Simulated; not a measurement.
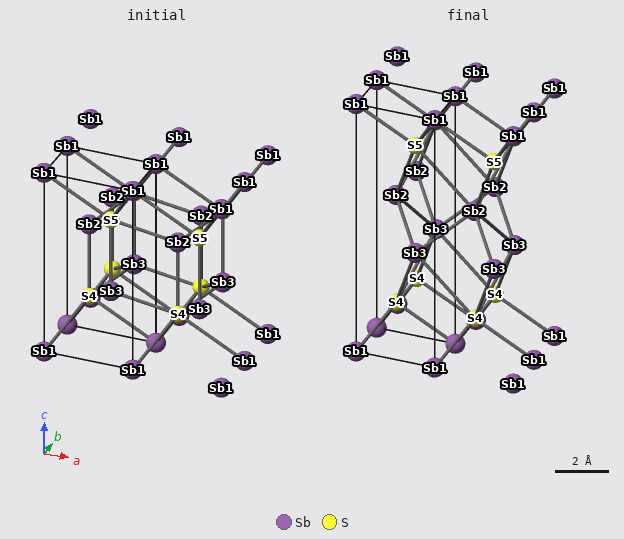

The structure of solid Sb3S2 (built on the A-type sesquioxide_164 type) (coarse preliminary run) before (left) and after (right) a relaxation, at one scale.

The picture is a ball-and-stick view of the cell of the calculation, repeated 2 × 2 × 1 with one cell outlined, seen slightly off an axis.

Case: anti-A-type sesquioxide type (P-3m1, No. 164).

Computed with DFT PBE, scalar-relativistic, plane waves, PAW.

Input file:
```yaml
crystal:
  lattice:
    - [4.5014125724, 0.0, 0.0]
    - [-2.2507062862, 3.8983376406, 0.0]
    - [0.0, 0.0, 7.0034667687]
  atoms:
    - { symbol: Sb, position: [0.0, 0.0, 0.0] }
    - { symbol: Sb, position: [0.3333333333, 0.6666666667, 0.645] }
    - { symbol: Sb, position: [0.6666666667, 0.3333333333, 0.355] }
    - { symbol: S, position: [0.3333333333, 0.6666666667, 0.245] }
    - { symbol: S, position: [0.6666666667, 0.3333333333, 0.755] }
basis:
  ecutwfc: 420
kpoints:
  mp_grid: { grid: [6, 6, 4] }
hamiltonian:
  xc: pbe
scf:
  occupations: { method: gaussian, width: 0.1 }
  lower_state_search: "off"
output:
  forces: true
  stress: true
  eigenvalues: true
relax:
  adjacent_minimum: "off"
  f_tol: 0.04
  max_steps: 70
  cell: { stress_tol: 0.4 }
```

Command:
```bash
dft run input.yaml --threads 1 --pin off --max-ram 2560MiB --backend cpu --events-out ev --progress --plain --runs-dir out
```

### Describe what moved and what it gained.

After 14 accepted moves (16 points after the start) the energy has fallen by 632 meV per atom. Largest force component: 1.4 eV/Å at the start, 0.0094 eV/Å at the end. Pressure: 5.76 GPa at the start and −0.04 GPa at the end. The SCF was repeated twice at an unchanged geometry on a basis and grid sized afresh for the cell, which shifted the energy by 24.0 meV per atom at most. The largest moves relative to the cell, 0.86 Å, are those of S4 and S5. S5 goes along +c. By element the largest moves are S 0.86 Å, Sb 0.53 Å. The volume changes by +8.9 %, with a = b 4.501 → 3.992 Å (−11.3 %), c 7.003 → 9.698 Å (+38.5 %). Among the contacts that change: Sb2–S4 2.801 → 4.209 Å, Sb2–S5 2.711 → 3.368 Å, Sb2–Sb3 3.298 → 2.895 Å, Sb1–S4 3.114 → 2.759 Å. Near contacts open: Sb2–S4 (2.80 → 4.21 Å), Sb3–S5 (2.80 → 4.21 Å). The space group stays P-3m1 (No. 164).

Cost: the PBE cell relaxation behind this (5 atoms in its input) needed 87 s of wall time on one thread of Arm Neoverse V2, with a peak memory of 0.41 GiB. The host was shared, so the time is rough. The program was a development build.
